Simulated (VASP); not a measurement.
# Mg2C: band edges, masses and strain, part 6 of 6

Wanted: where the band edges of Mg2C lie, how heavy the carriers are and how strain moves the gap. The cell is generated by rule, not measured, and may not be a known phase.

VASP 6.6.1, plane waves and PAW; the level of theory is named at each step.

So far. Step 12 (Bands of the strained cell, strain along x -0.5 %): For the least gap on mesh and path, step 6 gave 0.732 eV; this run, with strain along x -0.5 %, gives 0.712 eV. Step 16 (Orbitals for bands with HSE06): At this level the gap is 0.73 eV on the k-mesh of the self-consistent run, which can miss the band edges.

The structure was built from a prototype and need not be the compound's stable phase.

### Step 17. Bands with HSE06

This step: HSE06; plane waves and PAW (C, Mg); invented cell (VASP 6.6.1).

A quarter of screened exact exchange corrects much of the semilocal gap error; its cost forces a coarser mesh.

Input file INCAR:

```
SYSTEM = Mg2C
PREC = Accurate
ENCUT = 520
EDIFF = 1E-06
NELM = 100
ISMEAR = 0
SIGMA = 0.02
LREAL = .FALSE.
ALGO = Normal
LHFCALC = .TRUE.
AEXX = 0.25
GGA = PE
HFSCREEN = 0.2
LASPH = .TRUE.
NBANDS = 10
PRECFOCK = Fast
LORBIT = 11
LWAVE = .FALSE.
LCHARG = .FALSE.
KPAR = 4
ISIF = 2
```

Input file POSCAR:

```
Mg2C
1.0
    0.0000000000      2.5937200000      2.5937200000
    2.5937200000      0.0000000000      2.5937200000
    2.5937200000      2.5937200000      0.0000000000
C Mg
1 2
Direct
    0.0000000000      0.0000000000      0.0000000000
    0.2500000000      0.2500000000      0.2500000000
    0.7500000000      0.7500000000      0.7500000000
```

Input file KPOINTS:

```
Automatic mesh
0
Gamma
6 6 6
0 0 0
```

Input file KPOINTS_OPT:

```
Line mode
8
Line-mode
Reciprocal
  0.00000000   0.00000000   0.00000000 GAMMA
  0.50000000   0.00000000   0.50000000 X

  0.50000000   0.00000000   0.50000000 X
  0.50000000   0.25000000   0.75000000 W

  0.50000000   0.25000000   0.75000000 W
  0.37500000   0.37500000   0.75000000 K

  0.37500000   0.37500000   0.75000000 K
  0.00000000   0.00000000   0.00000000 GAMMA

  0.00000000   0.00000000   0.00000000 GAMMA
  0.50000000   0.50000000   0.50000000 L

  0.50000000   0.50000000   0.50000000 L
  0.62500000   0.25000000   0.62500000 U

  0.62500000   0.25000000   0.62500000 U
  0.50000000   0.25000000   0.75000000 W

  0.50000000   0.25000000   0.75000000 W
  0.50000000   0.50000000   0.50000000 L

  0.50000000   0.50000000   0.50000000 L
  0.37500000   0.37500000   0.75000000 K

  0.62500000   0.25000000   0.62500000 U
  0.50000000   0.00000000   0.50000000 X
```

PAW data sets: C and Mg (PBE family, release 64).

The WAVECAR or CHGCAR of an earlier step is read.

The run is started by

```
$ mpirun -np 4 vasp_std
```

The program printed:

```text
[banner, memory and clock lines left out]
running    4 mpi-ranks, on    1 nodes
 distrk:  each k-point on    1 cores,    4 groups
 distr:  one band on    1 cores,    1 groups

 POSCAR found type information on POSCAR C Mg
 POSCAR found :  2 types and       3 ions
 LDA part: xc-table for (Slater+PW92), standard interpolation
 found WAVECAR, reading the header
 POSCAR, INCAR and KPOINTS ok, starting setup
 FFT: planning ... GRIDC
 FFT: planning ... GRID_SOFT
 FFT: planning ... GRID
 reading WAVECAR
 the WAVECAR file was read successfully
 initial charge from wavefunction
 entering main loop
       N       E                     dE             d eps       ncg     rms          rms(c)
DAV:   1    -0.127581446222E+02   -0.12758E+02   -0.42452E-01   320   0.377E+00    0.451E-01
DAV:   2    -0.127606007923E+02   -0.24562E-02   -0.60023E-03   364   0.539E-01    0.318E-01
DAV:   3    -0.127599853683E+02    0.61542E-03   -0.28414E-04   360   0.131E-01    0.181E-01
DAV:   4    -0.127597642930E+02    0.22108E-03   -0.11004E-04   356   0.673E-02    0.101E-01
DAV:   5    -0.127596938525E+02    0.70441E-04   -0.35981E-05   348   0.420E-02    0.564E-02
DAV:   6    -0.127596698300E+02    0.24022E-04   -0.10821E-05   348   0.253E-02    0.306E-02
DAV:   7    -0.127596606463E+02    0.91837E-05   -0.35224E-06   310   0.144E-02    0.166E-02
DAV:   8    -0.127596579681E+02    0.26782E-05   -0.11354E-06   166   0.812E-03    0.928E-03
DAV:   9    -0.127596567999E+02    0.11682E-05   -0.46654E-07   160   0.550E-03    0.514E-03
DAV:  10    -0.127596567282E+02    0.71705E-07   -0.14575E-07   160   0.302E-03
   1 F= -.12759657E+02 E0= -.12759657E+02  d E =-.286787E-20
 Start KPOINTS_OPT (optional k-point list driver)
k-point batch [1-16\80]
       N       E                     dE             ncg
DAV:   1     0.265690473379E+03   -0.35665E+04      320
DAV:   2    -0.234664216961E+02   -0.28916E+03      440
DAV:   3    -0.463380509835E+02   -0.22872E+02      360
DAV:   4    -0.467125218635E+02   -0.37447E+00      364
DAV:   5    -0.467148428550E+02   -0.23210E-02      408
DAV:   6    -0.467148526598E+02   -0.98047E-05      402
DAV:   7    -0.467148527149E+02   -0.55157E-07      394
[...]
k-point batch [65-80\80]
       N       E                     dE             ncg
DAV:   1     0.252966338990E+03   -0.49775E+04      320
DAV:   2    -0.566902303798E+02   -0.30966E+03      500
DAV:   3    -0.784630609350E+02   -0.21773E+02      360
DAV:   4    -0.787498169130E+02   -0.28676E+00      374
DAV:   5    -0.787516716221E+02   -0.18547E-02      366
DAV:   6    -0.787516817588E+02   -0.10137E-04      376
DAV:   7    -0.787516818643E+02   -0.10548E-06      348
```

Elapsed: 6.9 min, on 4 MPI ranks of AMD EPYC 7R43, shared host; peak memory 1.1 GiB; 27 min of CPU time.

OUTCAR, selected parts (step 17):

```text
   k-points           NKPTS =     16   k-points in BZ     NKDIM =    216   number of bands    NBANDS=     10

   NELECT =       8.0000    total number of electrons

  exchange ACFDT corr.  =         0.00000000  see jH, gK, PRB 81, 115126

 E-fermi :   4.0957

 k-point     1 :       0.0000    0.0000    0.0000
  band No.  band energies     occupation
      1      -8.5571      2.00000
      2       3.9715      2.00000
      3       3.9715      2.00000
      4       3.9715      2.00000
      5       7.2996      0.00000
      6      12.6174      0.00000
      7      12.6174      0.00000
      8      12.6174      0.00000
      9      15.5070      0.00000
    ...

  Total        3.5905452      3.5905452      3.5905452     -0.0000000      0.0000000      0.0000000
  in kB      164.8434551    164.8434551    164.8434551     -0.0000000      0.0000000      0.0000000
  external PRESSURE =     164.8434551 kB  Pullay stress =       0.0000000 kB

 POSITION                                       TOTAL-FORCE (eV/Angst)
 -----------------------------------------------------------------------------------
      0.00000      0.00000      0.00000        -0.000000     -0.000000     -0.000000
      1.29686      1.29686      1.29686        -0.000000     -0.000000     -0.000000
      3.89058      3.89058      3.89058         0.000000      0.000000      0.000000
 -----------------------------------------------------------------------------------
    total drift:                               -0.000000     -0.000000     -0.000000

  FREE ENERGIE OF THE ION-ELECTRON SYSTEM (eV)
  ---------------------------------------------------
  free  energy   TOTEN  =       -12.7596567282 eV

  energy  without entropy=      -12.7596567282  energy(sigma->0) =      -12.75965673

[... 7 parts as in an earlier step ...]

[... 9 further parts left out ...]
```

The PAW data sets were made with PBE, which is usual practice but a small mismatch for other functionals.

This step gave:

```yaml
scf_cycles: 10
free_energy_toten: -12.76 eV
fermi_energy: 4.096 eV
pressure: 16.48 GPa
least_gap_on_mesh_and_path: 1.464 eV
least_direct_gap_on_mesh_and_path: 3.221 eV
valence_top_at_k: 0.05357, 0.05357, 0.1071
least_direct_gap_at_k: 0.5, 0, 0.5
```

Electronic bands along the path, in eV, zero at the valence-band top; v1 is the highest filled band, c1 the lowest empty one:

```
    point     v3     v2     v1    c1    c2     c3     c4
        Γ  -0.01  -0.01  -0.01  3.32  8.64   8.64   8.64
        X  -4.67  -1.76  -1.76  1.46  5.96  12.00  12.00
        W  -3.50  -3.50  -2.82  4.29  8.26   9.29   9.29
        K  -4.06  -3.64  -1.37  3.15  7.76  10.28  10.94
        Γ  -0.01  -0.01  -0.01  3.32  8.64   8.64   8.64
        L  -5.59  -0.45  -0.45  5.56  7.20   7.20   7.69
        U  -4.06  -3.64  -1.37  3.15  7.76  10.28  10.94
        W  -3.50  -3.50  -2.82  4.29  8.26   9.29   9.29
        L  -5.59  -0.45  -0.45  5.56  7.20   7.20   7.69
        K  -4.06  -3.64  -1.37  3.15  7.76  10.28  10.94
jump to U  -4.06  -3.64  -1.37  3.15  7.76  10.28  10.94
        X  -4.67  -1.76  -1.76  1.46  5.96  12.00  12.00
```

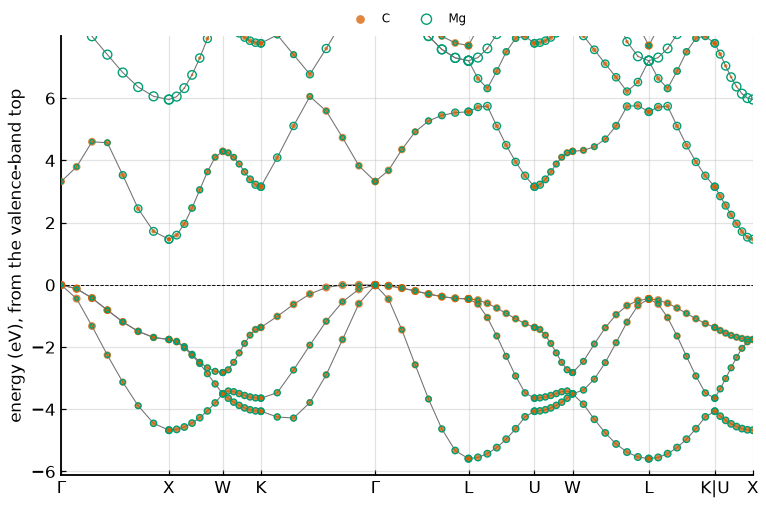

Electronic bands along the path; dots are coloured as in the legend, and their area grows with the weight.

### Step 18. Outcome

- gap, PBE: 0.732 eV
- gap, HSE06 without spin-orbit coupling: 1.46 eV
- electron masses, over edge bands and x, y, z: 0.20 to 0.47 electron masses
- hole masses, over edge bands and x, y, z: 0.62 to 1.2 electron masses
- mean electronic dielectric constant: 7.83

What this shows: In this Fm-3m structure, which need not be the stable phase, the PBE gap is 0.73 eV and indirect; the smallest direct gap is 2.31 eV. HSE06, on a coarser mesh, gives 1.46 eV, 0.73 eV more. The two step lengths give masses within 1 % of each other, so the edges are near parabolic along x, y and z; other directions were not tested. An edge lies off the Cartesian axes of reciprocal space, where x, y and z need not be principal axes, so masses along them can mix longitudinal and transverse values. Stretching all axes by 0.5 % moves the gap by +2 meV. Where a small direct gap sets a mass, a semilocal functional that makes the gap too small makes the mass too light; phonons, excitons and temperature are left out.

[Lines on the potential files, build, host, timing and source positions are cut from VASP's logs without a mark.]

[Logs are printed without paths, hosts, clocks, repeated set-up lines and the standing remarks that a program may print on its own settings, such as how far it seeks lower states.]

[Hosts, paths, dates, database ids (printed as entryN), source tags and the programs' standing remarks are cut or masked in the printed files.]

[In band tables of VASP the shares of atoms and orbitals are scaled to a sum of 1 inside the atoms' spheres.]
